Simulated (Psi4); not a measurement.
**Cu2 (SMILES [Cu][Cu]) at wB97X-V/def2-SVPD**

Aim: the energy change on altering one bond length of Cu2 at wB97X-V/def2-SVPD, from 2 runs. 

Program for the calculation: Psi4 1.11.

7 further runs of the same task are left out: 6 that didn't finish, 1 set aside as unsound or not needed.

### Step 1. The molecule

Cu2 has 2 atoms, charge 0, and is taken as a singlet. SMILES: `[Cu][Cu]`. Geometry: the measured bond length.

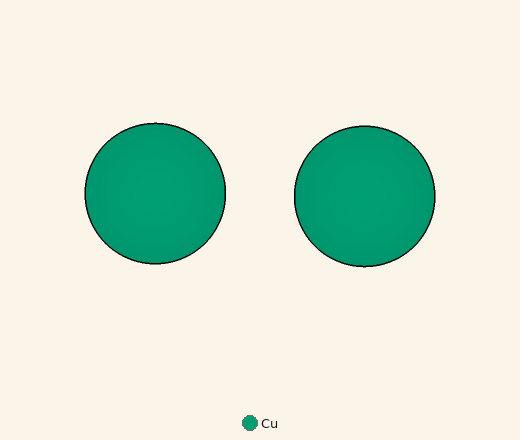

The structure, seen from a chosen angle (copper teal).

### Step 2. A single-point energy at wB97X-V/def2-SVPD

Input file cu2.inp:

```
memory 1.6 GB

molecule m {
  0 1
  Cu     0.000000     0.000000     0.000000
  Cu     0.000000     0.000000     2.219700
  symmetry c1
  no_reorient
  no_com
}

set basis def2-SVPD
set reference rks
set puream true
set e_convergence 1e-09
set d_convergence 1e-08
set scf_type pk
set dft_radial_points 99
set dft_spherical_points 590

energy("wb97x-v")
print_variables()
```

Command:

```
psi4 -i cu2.inp -o cu2.out -n 1
```

cu2.out:

```text
[...]
  Running in c1 symmetry.
[...]
  Nuclear repulsion =  200.494676836270656
[...]
  Multiplicity = 1
[...]
  Nalpha       = 29
  Nbeta        = 29
[...]
    Number of basis functions: 68
[...]
   @RKS iter   1: -3276.18375786796787   -1.87666e+00   4.28673e-02 ADIIS/DIIS
[...]
   @RKS iter  14: -3280.20923285018625   -5.45697e-12   3.85730e-09 DIIS
[...]
    Orbital Energies [Eh]
    ---------------------
    Doubly Occupied:
       1A   -322.818241     2A   -322.818210     3A    -38.807484
       4A    -38.807457     5A    -34.018924     6A    -34.018920
       7A    -34.016956     8A    -34.016956     9A    -34.016935
      10A    -34.016935    11A     -4.334413    12A     -4.333717
      13A     -2.837295    14A     -2.831494    15A     -2.828203
      16A     -2.828203    17A     -2.827731    18A     -2.827731
      19A     -0.357316    20A     -0.344367    21A     -0.344367
      22A     -0.323690    23A     -0.323688    24A     -0.317027
      25A     -0.317026    26A     -0.306964    27A     -0.306964
      28A     -0.302739    29A     -0.261272
[...]
  @RKS Final Energy: -3280.20923285018625
   => Energetics <=
    Nuclear Repulsion Energy =            200.4946768362706564
    One-Electron Energy =               -4977.2191138866082838
    Two-Electron Energy =                1600.8111952780504907
    DFT Exchange-Correlation Energy =    -104.5411743948874488
    Empirical Dispersion Energy =           0.0000000000000000
    VV10 Nonlocal Energy =                  0.2451833169890665
    Total Energy =                      -3280.2092328501857992
[...]
 Multipole Moments:
 ------------------------------------------------------------------------------------
     Multipole            Electronic (a.u.)      Nuclear  (a.u.)        Total (a.u.)
 ------------------------------------------------------------------------------------
 L = 1.  Multiply by 2.5417464519 to convert [e a0] to [Debye]
 Dipole X            :          0.0000000            0.0000000            0.0000000
 Dipole Y            :         -0.0000000            0.0000000           -0.0000000
 Dipole Z            :       -121.6441273          121.6441273           -0.0000000
 Magnitude           :                                                    0.0000000
[...]
```

Wall time 32 s (1 thread of Intel Xeon at 2.50GHz (Skylake/Cascade Lake), shared host); peak memory 0.44 GiB.

### Step 3. The distorted shape, same level

Input file cu2.in:

```
memory 1600 MB

molecule {
  0 1
  Cu
  Cu 1 r2

  r2 = 3.9955
  symmetry c1
  no_reorient
  no_com
}

set {
  basis def2-SVPD
  puream true
  e_convergence 1e-09
  d_convergence 1e-08
  scf_type pk
  dft_radial_points 99
  dft_spherical_points 590
}

energy_value, wavefunction = energy("wb97x-v", return_wfn=True)
```

Command:

```
psi4 -i cu2.in -o cu2.out -n 1
```

cu2.out:

```text
[...]
  Running in c1 symmetry.
[...]
  Nuclear repulsion =  111.384816461887141
[...]
  Multiplicity = 1
[...]
  Nalpha       = 29
  Nbeta        = 29
[...]
    Number of basis functions: 68
[...]
   @RKS iter   1: -3276.22586694891606   -2.86136e+00   4.16540e-02 ADIIS/DIIS
[...]
   @RKS iter  14: -3280.12086165811206   -4.09273e-12   4.70373e-09 DIIS
[...]
    Orbital Energies [Eh]
    ---------------------
    Doubly Occupied:
       1A   -322.807796     2A   -322.807790     3A    -38.794312
       4A    -38.794303     5A    -34.004730     6A    -34.004730
       7A    -34.004728     8A    -34.004728     9A    -34.004501
      10A    -34.004492    11A     -4.329391    12A     -4.329385
      13A     -2.826658    14A     -2.826658    15A     -2.826640
      16A     -2.826640    17A     -2.826567    18A     -2.826495
      19A     -0.322644    20A     -0.322644    21A     -0.322615
      22A     -0.322615    23A     -0.322474    24A     -0.322474
      25A     -0.322249    26A     -0.322249    27A     -0.321945
      28A     -0.321784    29A     -0.211927
[...]
  @RKS Final Energy: -3280.12086165811206
   => Energetics <=
    Nuclear Repulsion Energy =            111.3848164618871408
    One-Electron Energy =               -4799.2607654996018027
    Two-Electron Energy =                1512.0560861639646646
    DFT Exchange-Correlation Energy =    -104.5485914598939559
    Empirical Dispersion Energy =           0.0000000000000000
    VV10 Nonlocal Energy =                  0.2475926755313488
    Total Energy =                      -3280.1208616581120623
[...]
 Multipole Moments:
 ------------------------------------------------------------------------------------
     Multipole            Electronic (a.u.)      Nuclear  (a.u.)        Total (a.u.)
 ------------------------------------------------------------------------------------
 L = 1.  Multiply by 2.5417464519 to convert [e a0] to [Debye]
 Dipole X            :         -0.0000000            0.0000000           -0.0000000
 Dipole Y            :         -0.0000000            0.0000000           -0.0000000
 Dipole Z            :          0.0000001            0.0000000            0.0000001
 Magnitude           :                                                    0.0000001
[...]
```

Wall time 31 s (1 thread of Intel Xeon at 2.50GHz (Skylake/Cascade Lake), shared host); peak memory 0.42 GiB.

### Step 4. Results

At wB97X-V/def2-SVPD:

```
                                                           quantity           value
                                          first shape: total energy  -3280.20923 Eh
                                         first shape: dipole moment          0.00 D
                                           first shape: HOMO energy        -7.11 eV
                                           first shape: LUMO energy        -0.15 eV
                                         first shape: HOMO–LUMO gap         6.96 eV
                                      distorted shape: total energy  -3280.12086 Eh
                                     distorted shape: dipole moment          0.00 D
                                       distorted shape: HOMO energy        -5.77 eV
                                       distorted shape: LUMO energy        -1.36 eV
                                     distorted shape: HOMO–LUMO gap         4.41 eV
energy change with the Cu1–Cu2 bond stretched from 2.220 to 3.995 Å        2.405 eV
```

**Reading.** With the Cu1–Cu2 bond stretched from 2.220 to 3.995 Å the energy rises by 2.40 eV (232 kJ/mol). The first shape isn't relaxed at this level, so the change isn't measured from a minimum. A restricted reference can't describe the breaking bond well at this length.
